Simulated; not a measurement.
# NaI (model cell, started as CsCl type): following an unstable mode, part 2 of 3

Wanted: the energy along a soft mode of NaI (model cell, started as CsCl type) and the structure at the end.

DFT PBEsol, scalar-relativistic, plane waves, PAW.

So far, highest frequency on the path or at a solved wavevector (cm⁻¹): step 2 (phonons on a q mesh) 166. Also lowest frequency on the path (cm⁻¹): step 2 -50.5.

The structure was built from a prototype and need not be the compound's stable phase.

## (6) Relaxing from the distorted cell

Starting from the lowest point found, all atoms and the cell are let go, so that strain and other modes of the same symmetry can join in.

input.yaml

```yaml
crystal:
  lattice:
    - [-3.987300671, 0.0, 0.0]
    - [0.0, -3.987300671, -3.987300671]
    - [0.0, -3.987300671, 3.987300671]
  atoms:
    - { symbol: Na, position: [0.0, 0.5, 0.5] }
    - { symbol: Na, position: [0.0, 1.0, 1.0] }
    - { symbol: I, position: [0.3495222584, 0.0, 0.5] }
    - { symbol: I, position: [0.6504777416, 0.5, 0.0] }
kpoints:
  mp_grid: { grid: [6, 4, 4] }
hamiltonian:
  xc: pbesol
scf:
  occupations: { method: fixed }
output:
  forces: true
  stress: true
  eigenvalues: true
relax:
  adjacent_minimum: "off"
  f_tol: 0.002
  max_steps: 120
  cell: { stress_tol: 0.03 }
```

Started as:

```
dft run input.yaml --threads 4 --pin off --max-ram 7168MiB --backend cpu --events-out ev --progress --plain --runs-dir out
```

Numbers of over 12 decimals in the logs are rounded to 6 here.

Output:

```text
[...]
Crystal: 4 atoms, lattice volume = 126.785 Å³
Basis set: ecut = 420 eV, 2465 PW (Γ), exchange–correlation on 54×80×80 points (8 copies of the dense FFT grid, shifted against one another)
Bands: 32, of which v1, the nominal top of the filled ones, is band 26 counted from 1 (25 counted from 0)
Symmetry: 16 space group operations
[...]
k-points: 24 of 96
[...]
SCF iter   1: F=—  HF=-17820.985423 eV  |F-HF|=—  |Δ(HF+E_count)|=         —  Δρ=1.89e-3  dr2=2.60e-3  ethr=1.77e-3  ⟨swp⟩=5.1  Hψ=2635  notcnv=0  defer=93
[...]
SCF iter   6: F=-17820.981571 eV  HF=-17820.981571 eV  |F-HF|=1.11e-8  |Δ(HF+E_count)|=   5.13e-7  Δρ=4.67e-6  dr2=2.49e-8  ethr=1.92e-10  ⟨swp⟩=12.4  Hψ=4819  notcnv=0
SCF 1 converged in 6 iterations: F = -17820.981571 eV  dr2 = 2.49e-8
[...]
relax step   1: F+E_penalty+E_count = -17820.98157134 eV  Δ(F+E_penalty+E_count) = +0.000e0 eV  max|allowed force component| = 1.805e-2 eV/Å  Δτ_max = 0.0000 Å  P = +0.521 GPa  Ω = 126.785 Å³  (6 SCF iters, dr2 threshold 1.00e-7 eV, accepted)
Crystal: 4 atoms, lattice volume = 129.095 Å³
Basis set: ecut = 420 eV, 2521 PW (Γ), exchange–correlation on 54×80×80 points (8 copies of the dense FFT grid, shifted against one another)
[...]
iter 1 solved again at ethr=3.24e-6 eV; its pass at ethr=3.10e-3 eV (dr2=1.69e-3 eV) is discarded
[...]
SCF iter   5: F=-17821.024023 eV  HF=-17821.024023 eV  |F-HF|=9.45e-9  |Δ(HF+E_count)|=   1.51e-6  Δρ=6.75e-6  dr2=8.74e-8  ethr=7.69e-10  ⟨swp⟩=12.3  Hψ=4172  notcnv=0
SCF 2 converged in 5 iterations: F = -17821.024023 eV  dr2 = 8.74e-8
relax step   2: F+E_penalty+E_count = -17821.02402290 eV  Δ(F+E_penalty+E_count) = -4.245e-2 eV  max|allowed force component| = 6.630e-2 eV/Å  Δτ_max = 0.0031 Å  P = +0.233 GPa  Ω = 129.095 Å³  energy of the carried Pulay correction = -2.013e-4 eV  (5 SCF iters, dr2 threshold 4.00e-7 eV, accepted)
Crystal: 4 atoms, lattice volume = 131.840 Å³
Basis set: ecut = 420 eV, 2523 PW (Γ), exchange–correlation on 54×80×80 points (8 copies of the dense FFT grid, shifted against one another)
[...]
SCF iter   5: F=-17821.043272 eV  HF=-17821.043272 eV  |F-HF|=6.69e-8  |Δ(HF+E_count)|=   1.02e-6  Δρ=9.27e-6  dr2=9.92e-8  ethr=7.69e-10  ⟨swp⟩=12.0  Hψ=4643  notcnv=0
SCF 3 converged in 5 iterations: F = -17821.043272 eV  dr2 = 9.92e-8
relax step   3: F+E_penalty+E_count = -17821.04327238 eV  Δ(F+E_penalty+E_count) = -1.925e-2 eV  max|allowed force component| = 2.258e-2 eV/Å  Δτ_max = 0.0706 Å  P = +0.175 GPa  Ω = 131.840 Å³  energy of the carried Pulay correction = -4.358e-4 eV  (5 SCF iters, dr2 threshold 4.00e-7 eV, accepted)
[...]
relax step   4: F+E_penalty+E_count = -17821.04639808 eV  Δ(F+E_penalty+E_count) = -3.126e-3 eV  max|allowed force component| = 2.547e-2 eV/Å  Δτ_max = 0.0539 Å  P = -0.216 GPa  Ω = 137.468 Å³  energy of the carried Pulay correction = -9.013e-4 eV  (5 SCF iters, dr2 threshold 3.39e-7 eV, accepted)
[...]
relax step   5: F+E_penalty+E_count = -17821.04798288 eV  Δ(F+E_penalty+E_count) = -1.585e-3 eV  max|allowed force component| = 4.142e-3 eV/Å  Δτ_max = 0.0043 Å  P = +0.007 GPa  Ω = 135.614 Å³  energy of the carried Pulay correction = -7.502e-4 eV  (5 SCF iters, dr2 threshold 1.60e-7 eV, accepted)
[...]
relax step   6: F+E_penalty+E_count = -17821.04801757 eV  Δ(F+E_penalty+E_count) = -3.469e-5 eV  max|allowed force component| = 1.454e-4 eV/Å  Δτ_max = 0.0041 Å  P = -0.000 GPa  Ω = 135.500 Å³  energy of the carried Pulay correction = -7.408e-4 eV  (5 SCF iters, dr2 threshold 1.07e-9 eV, accepted)
[...]
relax step   7: F+E_penalty+E_count = -17821.04908812 eV  Δ(F+E_penalty+E_count) = -1.071e-3 eV  max|allowed force component| = 1.442e-4 eV/Å  Δτ_max = 0.0000 Å  P = +0.014 GPa  Ω = 135.500 Å³  stress off target by 3.44e-2 GPa  SCF on the basis re-selected at this cell (its energy is not comparable with the rows above)  (8 SCF iters)
[...]
relax step   8: F+E_penalty+E_count = -17821.04910051 eV  Δ(F+E_penalty+E_count) = -1.240e-5 eV  max|allowed force component| = 1.164e-4 eV/Å  Δτ_max = 0.0029 Å  P = +0.001 GPa  Ω = 135.781 Å³  energy of the carried Pulay correction = -2.322e-5 eV  (5 SCF iters, dr2 threshold 2.96e-9 eV, accepted)
[...]
SCF iter   1: F=—  HF=-17821.049012 eV  |F-HF|=—  |Δ(HF+E_count)|=         —  Δρ=8.77e-5  dr2=2.33e-7  ethr=2.42e-6  ⟨swp⟩=2.9  Hψ=4357  notcnv=0  defer=96
eigensolver tolerance schedule: the retry pair's looser diagonalisation over-reported the residual by 5412.31 of it (diagonalisation noise at an unbounded share of the residual, at the tolerance the schedule requests for it); recorded, not acted on — ethr = c·dr2/N_el stays at c = 1.0e-1
[...]
SCF iter   2: F=—  HF=-17821.049088 eV  |F-HF|=—  |Δ(HF+E_count)|=   7.61e-5  Δρ=4.42e-5  dr2=6.29e-8  ethr=4.48e-10  ⟨swp⟩=3.0  Hψ=1624  notcnv=0  defer=96
[...]
SCF iter   6: F=-17821.049128 eV  HF=-17821.049128 eV  |F-HF|=1.09e-11  |Δ(HF+E_count)|=  2.91e-11  Δρ=3.83e-8  dr2=2.30e-12  ethr=1.00e-12  ⟨swp⟩=13.6  Hψ=5305  notcnv=0
SCF 9 converged in 6 iterations: F = -17821.049128 eV  dr2 = 2.30e-12
relax step   9: F+E_penalty+E_count = -17821.04912838 eV  Δ(F+E_penalty+E_count) = -2.786e-5 eV  max|allowed force component| = 1.260e-4 eV/Å  Δτ_max = 0.0000 Å  P = +0.000 GPa  Ω = 135.781 Å³  stress off target by 5.65e-3 GPa  SCF on the basis re-selected at this cell (its energy is not comparable with the rows above)  (6 SCF iters)
[...]
SCF converged after 6 iterations
Free energy (F): -17821.049128 eV
[...]
Internal energy: -17821.049128 eV  (E = F + TS)
E sigma→0 (E₀):  -17821.049128 eV
Fermi energy:    3.220817 eV
[...]
--- Forces (eV/Å), atoms counted from 1 ---
  atom   1  Na    -0.00000000    -0.00000000    -0.00000000
  atom   2  Na     0.00000000     0.00000000     0.00000000
  atom   3  I     -0.00012598    -0.00000000     0.00000000
  atom   4  I      0.00012598     0.00000000    -0.00000000
  max |Σ_I F_I| component: 8.67e-19 eV/Å
--- Stress (GPa, compression-positive) ---
        0.005653      -0.000000       0.000000
       -0.000000      -0.002271       0.000000
        0.000000       0.000000      -0.002271
  P = ⅓ Tr σ = 0.0004 GPa (0.004 kbar)
--- Band table (eV; the first three rows and the last of 24) ---
  k-point 0: bands = [... 22 lower, 2.6704, 2.8664, 2.8664, 3.2208, 6.3190, 7.0634, 8.7250, 9.7367, ... 2 higher]
  k-point 1: bands = [... 22 lower, 2.2963, 2.5800, 2.7744, 3.1626, 7.2611, 7.7539, 8.8543, 10.0831, ... 2 higher]
  k-point 2: bands = [... 22 lower, 1.9956, 1.9956, 2.9840, 2.9840, 8.6423, 8.6423, 9.1589, 9.1589, ... 2 higher]
  k-point 23: bands = [... 22 lower, 1.4989, 1.4989, 2.3054, 2.3054, 8.7118, 8.7118, 10.2926, 10.2926, ... 2 higher]
--- Relaxed structure (7 steps of the walk, 7 accepted, 2 SCFs on fresh bases) ---
  F+E_penalty+E_count = -17821.04912838 eV   max|allowed force component| = 1.260e-4 eV/Å   (the final SCF, on the basis selected at the relaxed cell)
  cell:  # Å, volume = 135.7814 Å³
    - [-4.372211, 0, 0]
    - [0, -3.940529, -3.940529]
    - [0, -3.940529, 3.940529]
  atoms:
    - { symbol: Na, position: [7.341673245265185e-19, 0.5, 0.5] }
    - { symbol: Na, position: [7.341673245265185e-19, 1.0, 1.0] }
    - { symbol: I, position: [0.318296, 0.0, 0.5] }
    - { symbol: I, position: [0.681704, 0.5, 0.0] }
```

It took 12 s on 4 threads of Intel Xeon Platinum 8375C at 2.90GHz (Ice Lake), shared host; peak memory 0.55 GiB.

Relaxation path:

```csv
step,energy less that of the first step (eV),largest force component (eV/Å),pressure (GPa),volume (Å³)
1,0.0000,0.0180,0.52,126.78
2,-0.0425,0.0663,0.23,129.10
3,-0.0617,0.0226,0.18,131.84
4,-0.0648,0.0255,-0.22,137.47
5,-0.0664,0.0041,0.01,135.61
6,-0.0664,0.0001,0.00,135.50
7*,-0.0675,0.0001,0.01,135.50
8,-0.0675,0.0001,0.00,135.78
9*,-0.0676,0.0001,0.00,135.78
```

Relaxation steps marked * repeat the geometry before them on a plane-wave basis chosen anew for their cell, so energy and pressure can jump there.

The run keeps the 16 symmetry operations that it works with, so distortions that break them were not tested.

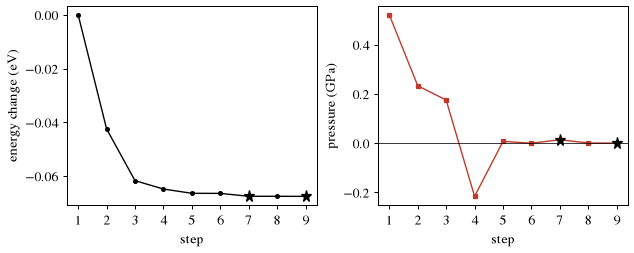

Energy and pressure along the relaxation. Stars mark steps on a basis chosen anew.

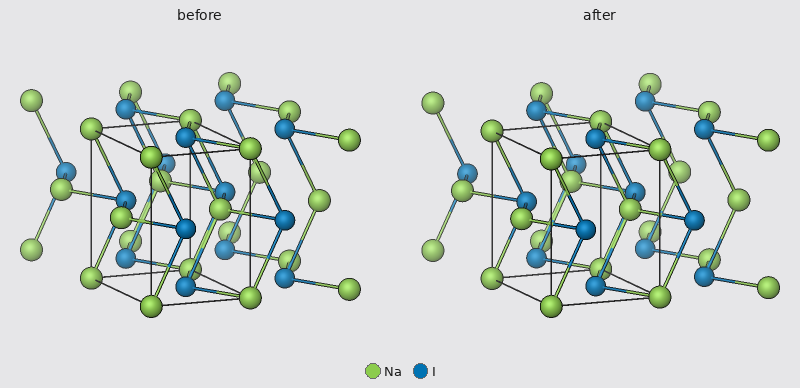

Before and after, at one scale.

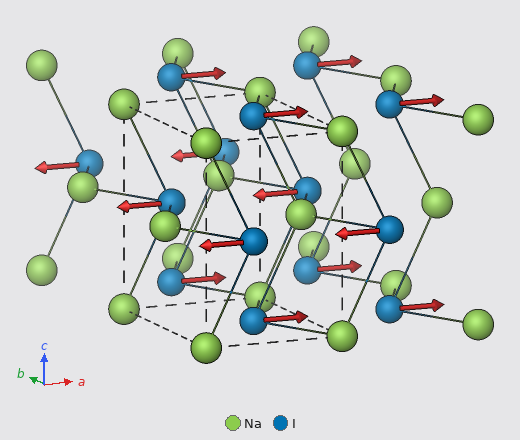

Displacements in the relaxation, exaggerated, measured against the changing cell; the longest in the cell stands for 0.14 Å. 2×2×1 cells are drawn. Some periodic images of atoms are drawn too.

```csv
cell as run,before,after,change
a (Å),3.987,4.372,+9.7 %
b (Å),5.639,5.573,-1.2 %
c (Å),5.639,5.573,-1.2 %
volume (Å³/atom),31.70,33.95,+7.1 %
```

The atoms that moved most (Å, as changes of fractional coordinates times the final cell):

```csv
atom,dx,dy,dz,length
I4,-0.137,0.000,0.000,0.137
I3,0.137,0.000,0.000,0.137
```

The relaxed structure:

```xyz
4
Lattice="-4.3722 0.0000 0.0000 0.0000 -3.9405 -3.9405 0.0000 -3.9405 3.9405" Properties=species:S:1:pos:R:3 pbc="T T T"
Na    0.0000   -3.9405    0.0000
Na    0.0000   -7.8811    0.0000
I    -1.3917   -1.9703    1.9703
I    -2.9806   -1.9703   -1.9703
```

This step gave:

* pressure: 3.70e-4 GPa
* gap on the k-mesh: 3.098 eV
* volume per atom: 33.95 Å³

The distorted start has space group P4/nmm; the relaxation ends in P4/nmm.

## (7) The new phase in its own primitive cell

The relaxed structure is symmetrised, reduced to its primitive cell and relaxed tightly, as its phonons need.

input.yaml, the sections that differ from step 6:

```yaml
crystal:
  lattice:
    - [5.5727499761, 0.0, 0.0]
    - [0.0, 5.5727499761, 0.0]
    - [0.0, 0.0, 4.3722106501]
  atoms:
    - { symbol: Na, position: [0.5, 0.5, 0.0] }
    - { symbol: Na, position: [0.0, 0.0, 0.0] }
    - { symbol: I, position: [0.0, 0.5, 0.3182964184] }
    - { symbol: I, position: [0.5, 0.0, 0.6817035816] }
kpoints:
  mp_grid: { grid: [4, 4, 6] }
relax:
  adjacent_minimum: "off"
  f_tol: 0.001
  max_steps: 60
  cell: { stress_tol: 0.01 }
# hamiltonian, scf, output: as in step 6
```

Output:

```text
[...]
Crystal: 4 atoms, lattice volume = 135.781 Å³
Basis set: ecut = 420 eV, 2659 PW (Γ), exchange–correlation on 80×80×60 points (8 copies of the dense FFT grid, shifted against one another)
Bands: 32, of which v1, the nominal top of the filled ones, is band 26 counted from 1 (25 counted from 0)
Symmetry: 16 space group operations
[...]
k-points: 24 of 96
[...]
--- Relaxed structure (1 steps of the walk, 1 accepted, 1 SCFs on fresh bases) ---
[...]
cell:  # Å, volume = 135.7814 Å³
    - [5.5727499761, 0.0, 0.0]
    - [0.0, 5.5727499761, 0.0]
    - [0.0, 0.0, 4.3722106501]
  atoms:
    - { symbol: Na, position: [0.5, 0.5, 0.0] }
    - { symbol: Na, position: [0.0, 0.0, 0.0] }
    - { symbol: I, position: [0.0, 0.5, 0.318296] }
    - { symbol: I, position: [0.5, 0.0, 0.6817035816] }
[key lines of the parts left out:]
SCF converged after 8 iterations
Free energy (F): -17821.049128 eV
Fermi energy:    3.220817 eV
P = ⅓ Tr σ = 0.0004 GPa (0.004 kbar)
```

Run time: 2.7 s. Hardware: 4 threads; peak memory 0.55 GiB; 9.7 s of CPU time.

Little changed from the start: no atom moved by 0.005 Å and no cell edge by 0.1 %.

This step gave:

| Item | Value |
| --- | --- |
| pressure | 3.71e-4 GPa |
| direct gap on mesh | 3.098 eV |

The largest force component left is 0.13 meV/Å and the pressure is 0.000 GPa, within the tolerances set. The cell now holds 33.95 Å³/atom.

(Part 2 of 3 ends here.)

[Logs are printed without paths, hosts, clocks, repeated set-up lines and the standing remarks that a program may print on its own settings, such as how far it seeks lower states.]

[Hosts, paths, dates, database ids (printed as entryN), source tags and the programs' standing remarks are cut or masked in the printed files.]
